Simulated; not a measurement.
# GeSiH4F2 (SMILES F[SiH](F)[GeH3]): wB97M-V/def2-SVP

What is the energy change on altering one bond length of GeSiH4F2 at wB97M-V/def2-SVP? 

The results are computed with an electronic-structure code.

77 further runs of the same task are left out: 77 set aside as unsound or not needed.

## Step 1: The system as given

GeSiH4F2: 8 atoms, total charge 0, spin state singlet. As SMILES, `F[SiH](F)[GeH3]`. The shape is that of a PBE0-D4/def2-TZVP optimisation.

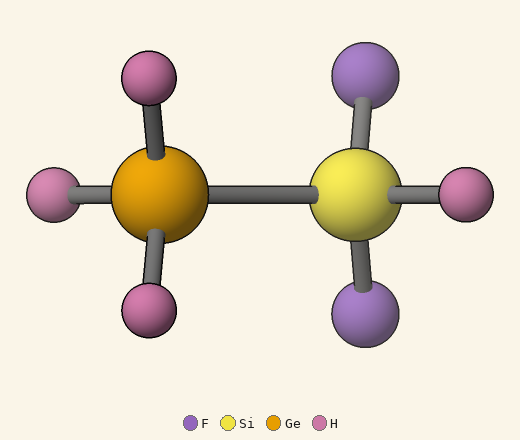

The structure, seen from a chosen angle (fluorine purple, silicon yellow, germanium amber, hydrogen pink).

## Step 2: The energy at wB97M-V/def2-SVP

File molecule.yaml:

```yaml
basis:
  gaussian: {orbitals: def2-SVP}
crystal:
  periodic: [false, false, false]
  atoms:
    - {symbol: F, position_ang: [1.301800, -1.418600, 1.197400]}
    - {symbol: Si, position_ang: [1.139900, -0.126600, 0.280900]}
    - {symbol: F, position_ang: [1.983100, -0.386400, -1.044700]}
    - {symbol: Ge, position_ang: [-1.151500, 0.164400, -0.281300]}
    - {symbol: H, position_ang: [1.776500, 1.004200, 0.994900]}
    - {symbol: H, position_ang: [-1.970000, 0.389600, 0.998800]}
    - {symbol: H, position_ang: [-1.682300, -1.076600, -1.011200]}
    - {symbol: H, position_ang: [-1.305500, 1.392900, -1.190400]}
hamiltonian: {xc: {name: wB97M-V}}
accuracy: high
output: {orbitals: {seedname: orbitals}}
```

Command:

```sh
$ dft run molecule.yaml --threads 1 --pin off --max-ram 3480MiB --events-out events.jsonl --progress --plain --runs-dir runs
```

The program printed:

```text
Warning: RAYON_NUM_THREADS=1 ignored (pool sized by the plan → 1); use --threads N
Functional definition: wB97M-V
  name "wB97M-V"
  parameter omega = 0.3/bohr
  parameter cx = 0.15
  parameter cx01 = 1.007
  parameter cx10 = 0.259
  parameter css00 = 0.443
  parameter css04 = -1.437
  parameter css10 = -4.535
  parameter css20 = -3.390
  parameter css43 = 4.278
  parameter cos00 = 1.000
  parameter cos10 = 1.358
  parameter cos20 = 2.924
  parameter cos21 = -8.812
  parameter cos60 = -1.390
  parameter cos61 = 9.142
  parameter b = 6.0
  parameter c = 0.01
  gx(w, u) = 1 - cx + cx01*u + cx10*w
  gss(w, u) = css00 + css04*u^4 + css10*w + css20*w^2 + css43*w^4*u^3
  gos(w, u) = cos00 + cos10*w + (cos20 + cos21*u)*w^2 + (cos60 + cos61*u)*w^6
  exchange = spin_sum(e_x_unif_sr(omega)*gx(b97_w, b97_u_x)) + cx*exact_x_sr(omega) + exact_x_lr(omega)
  correlation = spin_sum(e_c_pw_mod_same_spin*gss(b97_w, b97_u_same))
      + integral(e_c_pw_mod_opposite_spin*gos(b97_w_opposite, b97_u_opposite)) + vv10(b, c)
2033 factors; integrals over basis functions are off by at most 5.0e-9 eV
376 factors; integrals over basis functions are off by at most 1.9e-9 eV
mean field evaluation 1: about -69875.8616 eV, gradient 3.9e1 eV
mean field evaluation 2: about -69875.7661 eV, gradient 4.3e1 eV
mean field evaluation 4: about -69878.3679 eV, gradient 1.4e0 eV
mean field evaluation 8: about -69878.4602 eV, gradient 2.9e-2 eV
mean field evaluation 16: about -69878.4602 eV, gradient 4.3e-5 eV
mean field -69878.46024493 eV, -2567.9860486798 hartree, gradient 7.8e-8 eV, S^2 0.000000; 0 other end points of the search recorded, 0 dependent functions left out
reference -69878.46024951 eV, -2567.9860488479 hartree; 34, 34 occupied and 64, 64 virtual orbitals, 2033 factors
Total energy: -69878.46024951 eV, -2567.9860488479 hartree
```

It took 28 s on 1 thread of AMD EPYC 9R45 (Zen 5), shared host; peak memory 0.69 GiB.

## Step 3: The distorted shape, same level

File job.yaml:

```yaml
basis:
  gaussian:
    orbitals: def2-SVP
crystal:
  periodic: [false, false, false]
  atoms:
    - {symbol: F, position_ang: [1.175344, -1.379637, 1.396202]}
    - {symbol: Si, position_ang: [1.013444, -0.087637, 0.479702]}
    - {symbol: F, position_ang: [1.983100, -0.386400, -1.044700]}
    - {symbol: Ge, position_ang: [-1.277956, 0.203363, -0.082498]}
    - {symbol: H, position_ang: [1.650044, 1.043163, 1.193702]}
    - {symbol: H, position_ang: [-2.096456, 0.428563, 1.197602]}
    - {symbol: H, position_ang: [-1.808756, -1.037637, -0.812398]}
    - {symbol: H, position_ang: [-1.431956, 1.431863, -0.991598]}
hamiltonian:
  xc: {name: wB97M-V}
accuracy: high
output:
  orbitals: {seedname: orbitals}
```

Command:

```sh
$ dft run job.yaml --threads 1 --pin off --max-ram 3480MiB --events-out events.jsonl --progress --plain --runs-dir runs
```

The program printed (excerpt; [...] marks lines left out):

```text
Warning: RAYON_NUM_THREADS=1 ignored (pool sized by the plan → 1); use --threads N
[... 2 set-up lines as earlier in the session ...]
[...]
  gx(w, u) = 1 - cx + cx01*u + cx10*w
  gss(w, u) = css00 + css04*u^4 + css10*w + css20*w^2 + css43*w^4*u^3
  gos(w, u) = cos00 + cos10*w + (cos20 + cos21*u)*w^2 + (cos60 + cos61*u)*w^6
[...]
      + integral(e_c_pw_mod_opposite_spin*gos(b97_w_opposite, b97_u_opposite)) + vv10(b, c)
2020 factors; integrals over basis functions are off by at most 8.3e-9 eV
379 factors; integrals over basis functions are off by at most 1.9e-9 eV
[...]
mean field -69877.92634290 eV, -2567.9664281421 hartree, gradient 5.0e-8 eV, S^2 0.000000; 0 other end points of the search recorded, 0 dependent functions left out
reference -69877.92634740 eV, -2567.9664283074 hartree; 34, 34 occupied and 64, 64 virtual orbitals, 2020 factors
Total energy: -69877.92634740 eV, -2567.9664283074 hartree
```

Wall time 28 s (1 thread of AMD EPYC 9R45 (Zen 5), shared host); peak memory 0.68 GiB.

## Step 4: Results

At wB97M-V/def2-SVP:

| quantity | value |
| --- | --- |
| first shape: total energy | -2567.98605 Eh |
| first shape: HOMO energy | -10.50 eV |
| first shape: LUMO energy | 1.96 eV |
| first shape: HOMO–LUMO gap | 12.46 eV |
| distorted shape: total energy | -2567.96643 Eh |
| distorted shape: HOMO energy | -10.79 eV |
| distorted shape: LUMO energy | 1.47 eV |
| distorted shape: HOMO–LUMO gap | 12.25 eV |
| energy change with the Si2–F3 bond stretched from 1.592 to 1.831 Å | 0.534 eV |

In words: With the Si2–F3 bond stretched from 1.592 to 1.831 Å the energy rises by 0.53 eV (12.3 kcal/mol). The first shape isn't relaxed at this level, so the change isn't measured from a minimum.
